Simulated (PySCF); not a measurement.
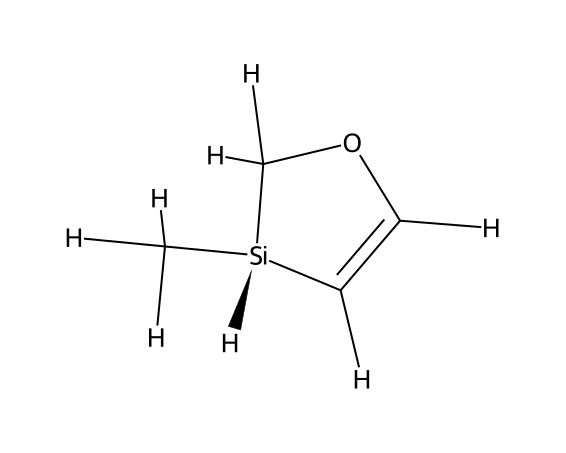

2D structure.

> Transcribe the drawing into SMILES.

C[Si@H]1C=COC1

> Give the formula, hydrogens included.

C4H8OSi.

> An optimisation with GFN2-xTB gave a structure of which point group?

C1.

The parts below concern this one geometry. Atoms keep their numbers from picture to picture. The computed structure is the end point of a GFN2-xTB optimisation. No frequency run is at hand to confirm it as a minimum.

## Shape

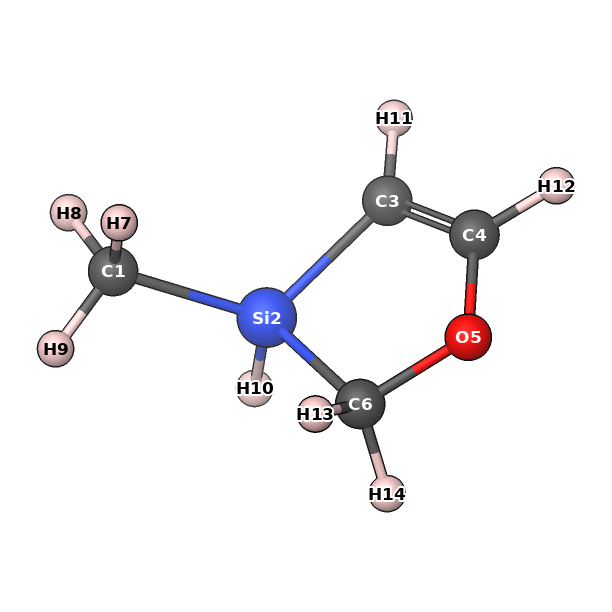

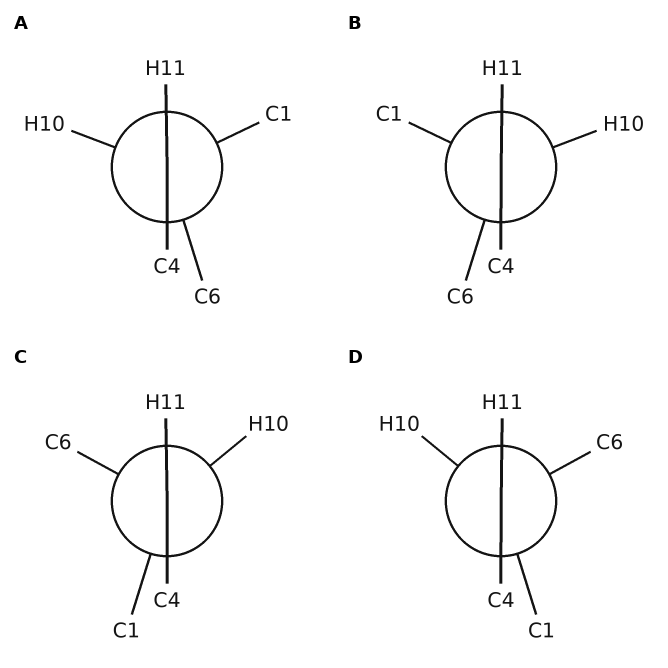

Distant atoms are faded towards the background colour. Bonds that would overlap in a projection are set slightly apart. No frequency run is at hand to confirm it as a minimum.

> Which Newman projection shows the view along C3–Si2, with C3 in front?

B. The torsion angle C4–C3–Si2–C1 is 116°, anticlinal.

## Dipole moment

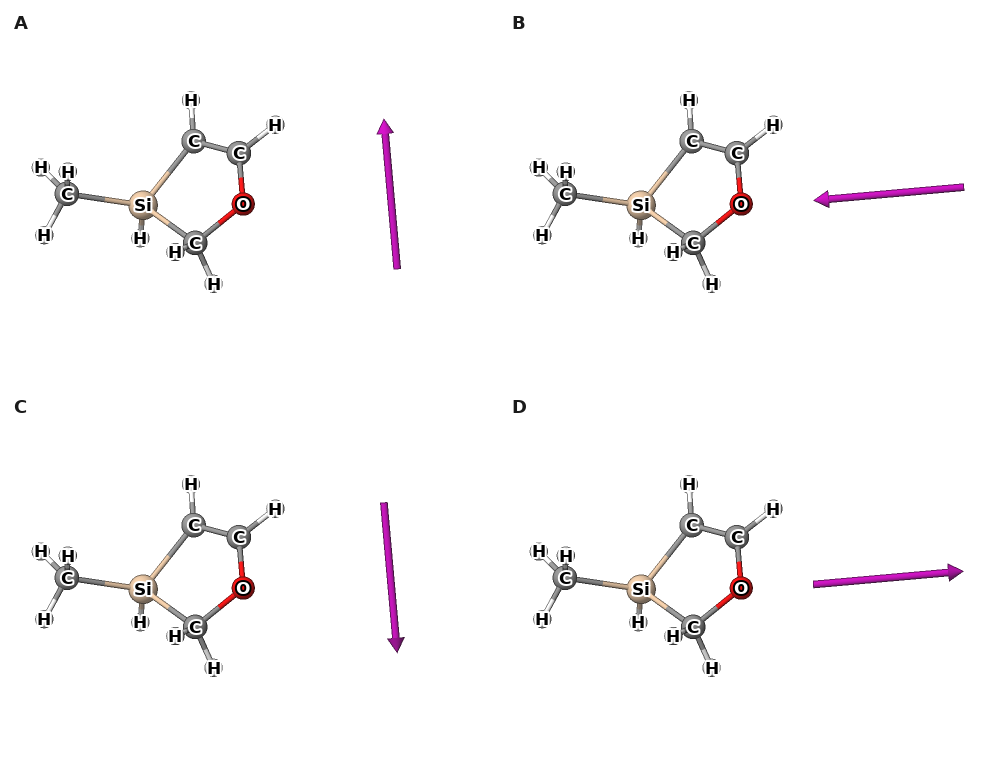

The same molecule four times, each with an arrow. No frequency run is at hand to confirm it as a minimum. Method: B3LYP/pcJ-1, gas phase (PySCF 2.14.0).

> Which arrow points along the dipole moment, from the negative to the positive end?

B. The dipole moment is 1.08 D.

## Spin–spin coupling

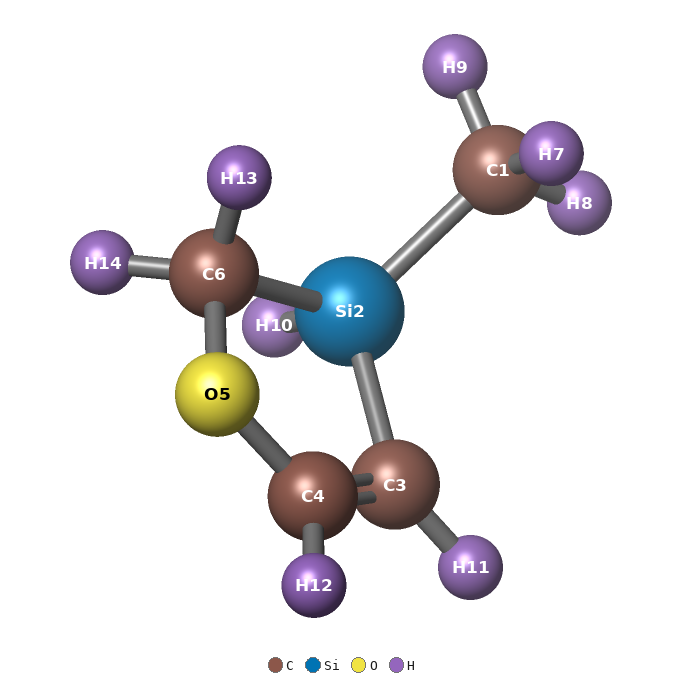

No frequency run is at hand to confirm it as a minimum. Method: B3LYP/pcJ-1 indirect spin-spin coupling, non-relativistic, gas phase (PySCF 2.14.0). Isotopes: 13C, 1H, 17O, 29Si.

Give the spin–spin coupling constants of these pairs, with the number of bonds between them: Si2/C3, Si2/H10, Si2/O5, Si2/H13, Si2/H7, Si2/H9, Si2/H12.

| pair | bonds apart | J (Hz) |
| --- | --- | --- |
| Si2, C3 | 1 | −64.9 |
| Si2, H10 | 1 | −222.0 |
| Si2, O5 | 2 | −2.9 |
| Si2, H13 | 2 | 1.9 |
| Si2, H7 | 2 | 5.9 |
| Si2, H9 | 2 | 5.1 |
| Si2, H12 | 3 | −12.0 |

## Quadrupole coupling

No frequency run is at hand to confirm it as a minimum. Electric field gradients from the ground-state density, B3LYP/pcJ-1 (PySCF 2.14.0), non-relativistic apart from any core potentials.

Give the largest field-gradient component, the quadrupole coupling constant and the asymmetry for 17O at O5 (Q = −25.6 mb), 2H at H7 (Q = 2.86 mb), 2H at H8 (Q = 2.86 mb), 2H at H9 (Q = 2.86 mb), 2H at H10 (Q = 2.86 mb).

```
atom  V_zz (a.u.)  e²qQ/h (MHz)     η
  O5        1.805        −10.86  0.63
  H7        0.312         0.209  0.01
  H8        0.315         0.212  0.00
  H9        0.314         0.211  0.01
 H10        0.153         0.103  0.01
```

The geometry is semi-empirical. Around Si such bond lengths and angles can be off by a tenth of an ångström or more and by several degrees, and values that hang on the shape move with them.

Time and hardware: the B3LYP/pcJ-1 indirect spin-spin coupling run behind this (14 atoms in its input) needed 1.7 min of wall time on one thread of Intel Xeon at 2.7 GHz, with a peak memory of 0.99 GiB. The host was shared with other jobs.
